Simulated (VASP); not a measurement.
# Geometry relaxation of PbTe

System: PbTe (I4/mmm, 4 atoms in the cell).
Method: Kohn-Sham DFT of a periodic cell, LDA, VASP PAW LDA potentials, recommended (VASP 6.6.1).

The structure was built on a prototype by a generator; it need not be a known phase.

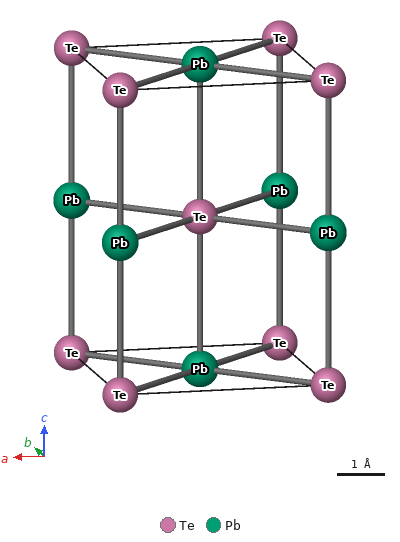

*The input geometry (ball-and-stick view of the cell of the calculation, seen slightly off an axis).*

### INCAR
```
PREC = Accurate ; ENCUT = 220
EDIFF = 1E-6 ; ISMEAR = 0
SIGMA = 0.02 ; LREAL = F
LASPH = T ; NELM = 100
ALGO = Fast ; ISIF = 3
LWAVE = F ; LCHARG = F
GGA = CA ; IBRION = 2
NSW = 40 ; EDIFFG = -0.01
LATTICE_CONSTRAINTS = .FALSE. .FALSE. .TRUE.
```

### KPOINTS
```
regular mesh
0
Gamma
  3 3 2
```

### POSCAR
```
TePb
1.0
    4.5655833403      0.0000000000      0.0000000000
    0.0000000000      4.5655833403      0.0000000000
    0.0000000000      0.0000000000     -6.6453753846
Te Pb
2 2
Direct
    0.0000000000      0.0000000000      0.0000000000
    0.5000000000      0.5000000000      0.5000000000
    0.5000000000      0.5000000000      0.0000000000
    0.0000000000      0.0000000000      0.5000000000
```

Machine: 1 thread of Intel Xeon (Granite Rapids), 64 GiB of memory available, shared host.

Launch command:
```bash
cat potpaw_LDA.64/Te/POTCAR potpaw_LDA.64/Pb_d/POTCAR > POTCAR
mpirun -np 1 vasp_std > vasp.out
```

### Parts of OUTCAR
```
-----------------------------------------------------------------------------
|                                                                             |
|     EEEEEEE  RRRRRR   RRRRRR   OOOOOOO  RRRRRR      ###     ###     ###     |
|     E        R     R  R     R  O     O  R     R     ###     ###     ###     |
|     E        R     R  R     R  O     O  R     R     ###     ###     ###     |
|     EEEEE    RRRRRR   RRRRRR   O     O  RRRRRR       #       #       #      |
|     E        R   R    R   R    O     O  R   R                               |
|     E        R    R   R    R   O     O  R    R      ###     ###     ###     |
|     EEEEEEE  R     R  R     R  OOOOOOO  R     R     ###     ###     ###     |
|                                                                             |
|     ERROR: the triple product of the basis vectors is negative exchange     |
|     two basis vectors                                                       |
|                                                                             |
|       ---->  I REFUSE TO CONTINUE WITH THIS SICK JOB ... BYE!!! <----       |
|                                                                             |
 -----------------------------------------------------------------------------

1
```

### Outcome

- outcome: refused by the program
- space group (tolerance 0.01 Å): I4/mmm (139)

### What went wrong

The program refused the input: “ERROR: the triple product of the basis vectors is negative exchange two basis vectors ---->  I REFUSE TO CONTINUE WITH THIS SICK JOB ... BYE!!! <----”

The LDA cell relaxation behind this (4 atoms in its input) lasted 0.5 s of wall time on one MPI rank of Intel Xeon 6975P-C (Granite Rapids). The machine was shared with other jobs.
